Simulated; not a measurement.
TaH2Cl4OF: nudged elastic band (part 1 of 2)

The run: nudged elastic band of TaH2Cl4OF. Method and program: RKS PBE/def2-SVP.

The run did not end well. It belongs to a series of runs on one base structure; here: band between the two ends.

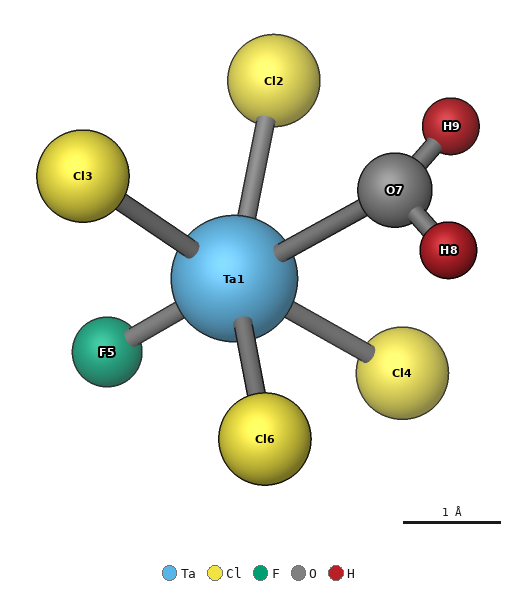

The starting structure (ball-and-stick view, seen at a tilt; atoms are numbered from 1 in the order of the input). Sticks mark near contacts.

Input file:
```yaml
crystal:
  periodic: [false, false, false]
  atoms:
    - { symbol: Ta, position_ang: [0.032885, 9.2e-05, 0.186204] }
    - { symbol: Cl, position_ang: [2.305223, 0.616115, 0.330751] }
    - { symbol: Cl, position_ang: [-0.243422, 0.521318, 2.457694] }
    - { symbol: Cl, position_ang: [0.407819, -0.714868, -2.039608] }
    - { symbol: F, position_ang: [-0.766923, 1.585878, -0.377896] }
    - { symbol: Cl, position_ang: [-1.809088, -1.467759, 0.307623] }
    - { symbol: O, position_ang: [1.027713, -1.969996, 0.831981] }
    - { symbol: H, position_ang: [0.55808, -2.797302, 0.60386] }
    - { symbol: H, position_ang: [1.976715, -2.074079, 0.61829] }
basis:
  gaussian: { orbitals: def2-SVP }
hamiltonian:
  xc: pbe
neb:
  order_check: false
  images: 7
  f_tol: 0.05
  max_iterations: 60
  final_atoms:
    - { symbol: Ta, position_ang: [-0.50734435, -0.22779769, 0.11625131] }
    - { symbol: Cl, position_ang: [3.70649783, -0.8352964, 0.7337391] }
    - { symbol: Cl, position_ang: [0.15606765, 1.02443874, 1.92496477] }
    - { symbol: Cl, position_ang: [0.59288241, 0.16572232, -1.86267008] }
    - { symbol: F, position_ang: [-1.85406888, 1.03187849, -0.32676349] }
    - { symbol: Cl, position_ang: [-2.28625949, -1.73387836, 0.25035557] }
    - { symbol: O, position_ang: [0.60593851, -1.73177047, 0.58280625] }
    - { symbol: H, position_ang: [0.58798459, -2.68084815, 0.79583999] }
    - { symbol: H, position_ang: [2.48730372, -1.31304948, 0.70437559] }
  initial_path:
    images:
      - { positions_ang: [[0.032885, 9.2e-05, 0.186204], [2.305223, 0.616115, 0.330751], [-0.243422, 0.521318, 2.457694], [0.407819, -0.714868, -2.039608], [-0.766923, 1.585878, -0.377896], [-1.809088, -1.467759, 0.307623], [1.027713, -1.969996, 0.831981], [0.55808, -2.797302, 0.60386], [1.976715, -2.074079, 0.61829]] }
      - { positions_ang: [[0.03154513, -0.00349423, 0.12536542], [2.44012029, 0.44545935, 0.26179967], [-0.19948384, 0.42547691, 2.44484974], [0.33654435, -0.57776586, -2.1598604], [-0.80058292, 1.60729966, -0.33272495], [-1.66958014, -1.63230308, 0.23669556], [0.93931699, -1.93129542, 0.93766511], [0.44392238, -2.75219664, 0.71106011], [1.96719978, -1.88178169, 0.69404876]] }
      - { positions_ang: [[0.03020526, -0.00708046, 0.06452684], [2.57501757, 0.2748037, 0.19284833], [-0.15554569, 0.32963581, 2.43200549], [0.2652697, -0.44066372, -2.28011281], [-0.83424285, 1.62872132, -0.28755391], [-1.53007229, -1.79684715, 0.16576811], [0.85092099, -1.89259485, 1.04334922], [0.32976475, -2.70709128, 0.81826021], [1.95768455, -1.68948438, 0.76980752]] }
      - { positions_ang: [[0.02886539, -0.01066668, 0.00368826], [2.70991486, 0.10414805, 0.123897], [-0.11160753, 0.23379472, 2.41916123], [0.19399505, -0.30356159, -2.40036521], [-0.86790277, 1.65014298, -0.24238286], [-1.39056443, -1.96139123, 0.09484067], [0.76252498, -1.85389427, 1.14903332], [0.21560713, -2.66198591, 0.92546032], [1.94816933, -1.49718706, 0.84556628]] }
      - { positions_ang: [[0.02752551, -0.01425291, -0.05715032], [2.84481214, -0.0665076, 0.05494566], [-0.06766938, 0.13795363, 2.40631697], [0.1227204, -0.16645945, -2.52061761], [-0.9015627, 1.67156465, -0.19721181], [-1.25105657, -2.12593531, 0.02391322], [0.67412898, -1.8151937, 1.25471743], [0.10144951, -2.61688055, 1.03266042], [1.9386541, -1.30488975, 0.92132504]] }
      - { positions_ang: [[-0.10619195, -0.06763911, -0.01379991], [3.06023356, -0.2587048, 0.22464402], [-0.01173512, 0.3595749, 2.28597892], [0.24026091, -0.08341401, -2.35613073], [-1.13968924, 1.51164311, -0.22959973], [-1.5098573, -2.02792107, 0.08052381], [0.65708136, -1.79433789, 1.08673964], [0.22308328, -2.63287245, 0.97345532], [2.07581651, -1.30692968, 0.86708767]] }
      - { positions_ang: [[-0.23990942, -0.1210253, 0.0295505], [3.27565499, -0.450902, 0.39434238], [0.04419914, 0.58119618, 2.16564087], [0.35780141, -0.00036856, -2.19164385], [-1.37781579, 1.35172157, -0.26198765], [-1.76865803, -1.92990684, 0.13713439], [0.64003374, -1.77348208, 0.91876184], [0.34471705, -2.64886435, 0.91425021], [2.21297891, -1.30896962, 0.81285031]] }
      - { positions_ang: [[-0.37362688, -0.1744115, 0.0729009], [3.49107641, -0.6430992, 0.56404074], [0.10013339, 0.80281746, 2.04530282], [0.47534191, 0.08267688, -2.02715696], [-1.61594233, 1.19180003, -0.29437557], [-2.02745876, -1.8318926, 0.19374498], [0.62298613, -1.75262627, 0.75078404], [0.46635082, -2.66485625, 0.8550451], [2.35014132, -1.31100955, 0.75861295]] }
      - { positions_ang: [[-0.50734435, -0.22779769, 0.11625131], [3.70649783, -0.8352964, 0.7337391], [0.15606765, 1.02443874, 1.92496477], [0.59288241, 0.16572232, -1.86267008], [-1.85406888, 1.03187849, -0.32676349], [-2.28625949, -1.73387836, 0.25035557], [0.60593851, -1.73177047, 0.58280625], [0.58798459, -2.68084815, 0.79583999], [2.48730372, -1.31304948, 0.70437559]] }
```

Launch command:
```bash
dft run input.yaml --threads 4 --pin off --max-ram 5120MiB --backend cpu --events-out ev --progress --plain --runs-dir out
```

The program's output:
```
Engine: dft, aarch64-unknown-linux-gnu
Functional definition: PBE
  parameter kappa = 0.804
  parameter beta = 0.06672455060314922
  exchange = pbe_x(kappa = kappa, mu = beta*pi^2/3)
  correlation = pbe_c(beta = beta)
1491 factors; their error is unknown
mean field evaluation 1: about -56398.1239 eV, gradient 6.0e1 eV
mean field evaluation 2: about -56259.0797 eV, gradient 2.5e2 eV
mean field evaluation 4: about -56403.7084 eV, gradient 2.2e1 eV
mean field evaluation 8: about -56404.6038 eV, gradient 2.3e-1 eV
mean field evaluation 16: about -56404.5159 eV, gradient 2.1e-3 eV
mean field -56404.51593222 eV, -2072.8277281549 hartree, gradient 2.3e-5 eV, S^2 0.000000; 0 other end points of the search recorded, 0 dependent functions left out
the calculation of the forces begins
reference -56404.51599901 eV, -2072.8277306095 hartree; 50, 50 occupied and 92, 92 virtual orbitals, 1491 factors
1491 factors; their error is unknown
mean field evaluation 32: about -56403.9346 eV, gradient 5.4e-2 eV
mean field -56403.84889200 eV, -2072.8032148791 hartree, gradient 1.7e-5 eV, S^2 0.000000; 0 other end points of the search recorded, 0 dependent functions left out
[... from here on the field's lines of each further geometry are left out, up to the last ...]
NEB iter   1: max|band force component| = 4.987e0 eV/Å  barrier→ = 4.9332 eV  barrier← = 4.2661 eV  Δτ_max = 0.2000 Å  (352 SCF iters)
NEB iter   2: max|band force component| = 3.492e0 eV/Å  barrier→ = 2.7807 eV  barrier← = 2.1136 eV  Δτ_max = 0.1964 Å  (285 SCF iters)
NEB iter   3: max|band force component| = 4.114e0 eV/Å  barrier→ = 1.4893 eV  barrier← = 0.8223 eV  Δτ_max = 0.0994 Å  (259 SCF iters)
NEB iter   4: max|band force component| = 9.881e-1 eV/Å  barrier→ = 1.0478 eV  barrier← = 0.3808 eV  Δτ_max = 0.1999 Å  (244 SCF iters)
NEB iter   5: max|band force component| = 9.042e-1 eV/Å  barrier→ = 0.9682 eV  barrier← = 0.3012 eV  Δτ_max = 0.2000 Å  (255 SCF iters)
NEB iter   6: max|band force component| = 6.974e-1 eV/Å  barrier→ = 1.0511 eV  barrier← = 0.3841 eV  Δτ_max = 0.2000 Å  (250 SCF iters)
NEB iter   7: max|band force component| = 9.821e-1 eV/Å  barrier→ = 1.1303 eV  barrier← = 0.4633 eV  Δτ_max = 0.0998 Å  (249 SCF iters)
NEB iter   8: max|band force component| = 4.271e-1 eV/Å  barrier→ = 1.1088 eV  barrier← = 0.4417 eV  CI = image 5  Δτ_max = 0.0986 Å  (238 SCF iters)
NEB iter   9: max|band force component| = 3.249e-1 eV/Å  barrier→ = 1.0333 eV  barrier← = 0.3662 eV  CI = image 5  Δτ_max = 0.0989 Å  (230 SCF iters)
NEB iter  10: max|band force component| = 1.942e-1 eV/Å  barrier→ = 0.9923 eV  barrier← = 0.3252 eV  CI = image 5  Δτ_max = 0.0663 Å  (240 SCF iters)
NEB iter  11: max|band force component| = 1.552e-1 eV/Å  barrier→ = 0.9741 eV  barrier← = 0.3071 eV  CI = image 5  Δτ_max = 0.0464 Å  (227 SCF iters)
NEB iter  12: max|band force component| = 1.252e-1 eV/Å  barrier→ = 0.9681 eV  barrier← = 0.3011 eV  CI = image 5  Δτ_max = 0.0614 Å  (221 SCF iters)
NEB iter  13: max|band force component| = 9.934e-2 eV/Å  barrier→ = 0.9629 eV  barrier← = 0.2959 eV  CI = image 5  Δτ_max = 0.0536 Å  (227 SCF iters)
NEB iter  14: max|band force component| = 1.155e-1 eV/Å  barrier→ = 0.9579 eV  barrier← = 0.2909 eV  CI = image 5  Δτ_max = 0.0269 Å  (222 SCF iters)
NEB iter  15: max|band force component| = 9.871e-2 eV/Å  barrier→ = 0.9556 eV  barrier← = 0.2886 eV  CI = image 5  Δτ_max = 0.0269 Å  (218 SCF iters)
NEB iter  16: max|band force component| = 5.599e-2 eV/Å  barrier→ = 0.9534 eV  barrier← = 0.2863 eV  CI = image 5  Δτ_max = 0.0269 Å  (218 SCF iters)
NEB iter  17: max|band force component| = 4.555e-2 eV/Å  barrier→ = 0.9512 eV  barrier← = 0.2842 eV  CI = image 5  Δτ_max = 0.0269 Å  (219 SCF iters)
NEB iter  18: max|band force component| = 8.157e-2 eV/Å  barrier→ = 0.9491 eV  barrier← = 0.2821 eV  CI = image 5  Δτ_max = 0.0540 Å  (31 SCF iters)
NEB iter  19: max|band force component| = 8.195e-2 eV/Å  barrier→ = 0.9450 eV  barrier← = 0.2779 eV  CI = image 5  Δτ_max = 0.0540 Å  (218 SCF iters)
NEB iter  20: max|band force component| = 7.143e-2 eV/Å  barrier→ = 0.9407 eV  barrier← = 0.2736 eV  CI = image 5  Δτ_max = 0.0541 Å  (221 SCF iters)
NEB iter  21: max|band force component| = 4.722e-2 eV/Å  barrier→ = 0.9360 eV  barrier← = 0.2689 eV  CI = image 5  Δτ_max = 0.0540 Å  (222 SCF iters)
NEB iter  22: max|band force component| = 2.315e-1 eV/Å  barrier→ = 0.9307 eV  barrier← = 0.2637 eV  CI = image 5  Δτ_max = 0.1087 Å  (32 SCF iters)
NEB iter  23: max|band force component| = 2.487e-1 eV/Å  barrier→ = 0.9180 eV  barrier← = 0.2509 eV  CI = image 5  Δτ_max = 0.1093 Å  (242 SCF iters)
NEB iter  24: max|band force component| = 2.388e-1 eV/Å  barrier→ = 0.9024 eV  barrier← = 0.2354 eV  CI = image 5  Δτ_max = 0.2000 Å  (243 SCF iters)
NEB iter  25: max|band force component| = 4.842e-1 eV/Å  barrier→ = 0.8739 eV  barrier← = 0.2069 eV  CI = image 5  Δτ_max = 0.1011 Å  (254 SCF iters)
NEB iter  26: max|band force component| = 3.012e-1 eV/Å  barrier→ = 0.8573 eV  barrier← = 0.1903 eV  CI = image 5  Δτ_max = 0.1001 Å  (233 SCF iters)
NEB iter  27: max|band force component| = 1.924e-1 eV/Å  barrier→ = 0.8412 eV  barrier← = 0.1742 eV  CI = image 5  Δτ_max = 0.1007 Å  (237 SCF iters)
NEB iter  28: max|band force component| = 1.993e-1 eV/Å  barrier→ = 0.8230 eV  barrier← = 0.1560 eV  CI = image 5  Δτ_max = 0.1023 Å  (230 SCF iters)
NEB iter  29: max|band force component| = 2.109e-1 eV/Å  barrier→ = 0.8005 eV  barrier← = 0.1335 eV  CI = image 5  Δτ_max = 0.0503 Å  (222 SCF iters)
NEB iter  30: max|band force component| = 1.609e-1 eV/Å  barrier→ = 0.7853 eV  barrier← = 0.1182 eV  CI = image 5  Δτ_max = 0.0500 Å  (224 SCF iters)
NEB iter  31: max|band force component| = 1.509e-1 eV/Å  barrier→ = 0.7655 eV  barrier← = 0.0985 eV  CI = image 5  Δτ_max = 0.0503 Å  (220 SCF iters)
NEB iter  32: max|band force component| = 1.823e0 eV/Å  barrier→ = 0.7556 eV  barrier← = 0.0886 eV  CI = image 6  Δτ_max = 0.0500 Å  (226 SCF iters)
NEB iter  33: max|band force component| = 1.802e0 eV/Å  barrier→ = 0.7551 eV  barrier← = 0.0880 eV  CI = image 6  Δτ_max = 0.1009 Å  (223 SCF iters)
NEB iter  34: max|band force component| = 1.794e0 eV/Å  barrier→ = 0.7740 eV  barrier← = 0.1069 eV  CI = image 4  Δτ_max = 0.2000 Å  (235 SCF iters)
NEB iter  35: max|band force component| = 1.128e0 eV/Å  barrier→ = 0.8729 eV  barrier← = 0.2059 eV  CI = image 5  Δτ_max = 0.2000 Å  (246 SCF iters)
NEB iter  36: max|band force component| = 3.157e0 eV/Å  barrier→ = 1.0232 eV  barrier← = 0.3561 eV  CI = image 4  Δτ_max = 0.1002 Å  (251 SCF iters)
NEB iter  37: max|band force component| = 8.632e-1 eV/Å  barrier→ = 0.8819 eV  barrier← = 0.2149 eV  CI = image 5  Δτ_max = 0.1994 Å  (228 SCF iters)
NEB iter  38: max|band force component| = 4.400e-1 eV/Å  barrier→ = 0.7828 eV  barrier← = 0.1157 eV  CI = image 5  Δτ_max = 0.2000 Å  (252 SCF iters)
NEB iter  39: max|band force component| = 2.100e0 eV/Å  barrier→ = 0.9832 eV  barrier← = 0.3162 eV  CI = image 3  Δτ_max = 0.1004 Å  (254 SCF iters)
NEB iter  40: max|band force component| = 2.004e0 eV/Å  barrier→ = 0.9133 eV  barrier← = 0.2462 eV  CI = image 3  Δτ_max = 0.0982 Å  (228 SCF iters)
NEB iter  41: max|band force component| = 1.557e0 eV/Å  barrier→ = 0.8300 eV  barrier← = 0.1630 eV  CI = image 3  Δτ_max = 0.1993 Å  (238 SCF iters)
NEB iter  42: max|band force component| = 9.752e-1 eV/Å  barrier→ = 0.8136 eV  barrier← = 0.1466 eV  CI = image 3  Δτ_max = 0.2000 Å  (241 SCF iters)
NEB iter  43: max|band force component| = 5.700e-1 eV/Å  barrier→ = 0.7976 eV  barrier← = 0.1306 eV  CI = image 3  Δτ_max = 0.2000 Å  (243 SCF iters)
NEB iter  44: max|band force component| = 3.212e-1 eV/Å  barrier→ = 0.7870 eV  barrier← = 0.1200 eV  CI = image 3  Δτ_max = 0.2000 Å  (240 SCF iters)
NEB iter  45: max|band force component| = 4.959e-1 eV/Å  barrier→ = 0.7820 eV  barrier← = 0.1150 eV  CI = image 3  Δτ_max = 0.0997 Å  (240 SCF iters)
NEB iter  46: max|band force component| = 2.102e-1 eV/Å  barrier→ = 0.7799 eV  barrier← = 0.1128 eV  CI = image 3  Δτ_max = 0.1998 Å  (223 SCF iters)
NEB iter  47: max|band force component| = 2.166e-1 eV/Å  barrier→ = 0.7795 eV  barrier← = 0.1124 eV  CI = image 3  Δτ_max = 0.2000 Å  (239 SCF iters)
NEB iter  48: max|band force component| = 2.268e-1 eV/Å  barrier→ = 0.7793 eV  barrier← = 0.1123 eV  CI = image 3  Δτ_max = 0.1002 Å  (240 SCF iters)
NEB iter  49: max|band force component| = 2.370e-1 eV/Å  barrier→ = 0.7793 eV  barrier← = 0.1122 eV  CI = image 3  Δτ_max = 0.0502 Å  (233 SCF iters)
NEB iter  50: max|band force component| = 1.957e-1 eV/Å  barrier→ = 0.7793 eV  barrier← = 0.1122 eV  CI = image 3  Δτ_max = 0.0502 Å  (219 SCF iters)
NEB iter  51: max|band force component| = 1.281e-1 eV/Å  barrier→ = 0.7793 eV  barrier← = 0.1123 eV  CI = image 3  Δτ_max = 0.0504 Å  (213 SCF iters)
NEB iter  52: max|band force component| = 1.290e-1 eV/Å  barrier→ = 0.7793 eV  barrier← = 0.1123 eV  CI = image 3  Δτ_max = 0.0251 Å  (215 SCF iters)
NEB iter  53: max|band force component| = 1.001e-1 eV/Å  barrier→ = 0.7793 eV  barrier← = 0.1123 eV  CI = image 3  Δτ_max = 0.0251 Å  (215 SCF iters)
NEB iter  54: max|band force component| = 8.857e-2 eV/Å  barrier→ = 0.7793 eV  barrier← = 0.1123 eV  CI = image 3  Δτ_max = 0.0251 Å  (193 SCF iters)
NEB iter  55: max|band force component| = 8.586e-2 eV/Å  barrier→ = 0.7793 eV  barrier← = 0.1123 eV  CI = image 3  Δτ_max = 0.0251 Å  (188 SCF iters)
NEB iter  56: max|band force component| = 1.026e-1 eV/Å  barrier→ = 0.7793 eV  barrier← = 0.1123 eV  CI = image 3  Δτ_max = 0.0251 Å  (188 SCF iters)
NEB iter  57: max|band force component| = 1.177e-1 eV/Å  barrier→ = 0.7793 eV  barrier← = 0.1123 eV  CI = image 3  Δτ_max = 0.0500 Å  (187 SCF iters)
NEB iter  58: max|band force component| = 1.232e-1 eV/Å  barrier→ = 0.7793 eV  barrier← = 0.1123 eV  CI = image 3  Δτ_max = 0.0502 Å  (187 SCF iters)
NEB iter  59: max|band force component| = 1.120e-1 eV/Å  barrier→ = 0.7793 eV  barrier← = 0.1123 eV  CI = image 3  Δτ_max = 0.1006 Å  (186 SCF iters)
the calculation of the forces begins
reference -56403.91586653 eV, -2072.8056761478 hartree; 50, 50 occupied and 92, 92 virtual orbitals, 1491 factors
these checks for a lower state are left out or cut short: starts, cluster_reference, orbital_swaps, neighbouring_geometries, increment
1491 factors; their error is unknown
mean field evaluation 3040: about -56403.9036 eV, gradient 1.0e-3 eV
mean field -56403.90359726 eV, -2072.8052252604 hartree, gradient 2.6e-5 eV, S^2 0.000000; 0 other end points of the search recorded, 0 dependent functions left out
the calculation of the forces begins
reference -56403.90366091 eV, -2072.8052275993 hartree; 50, 50 occupied and 92, 92 virtual orbitals, 1491 factors
NEB iter  60: max|band force component| = 9.741e-2 eV/Å  barrier→ = 0.7793 eV  barrier← = 0.1123 eV  CI = image 3  Δτ_max = 0.1007 Å  (183 SCF iters)
```

Run time: the PBE/def2-SVP path search behind this (9 atoms in its input) lasted 26 min of wall time on 4 threads of Arm Neoverse N1, with a peak memory of 0.25 GiB. The host was shared, and the program was a development build.
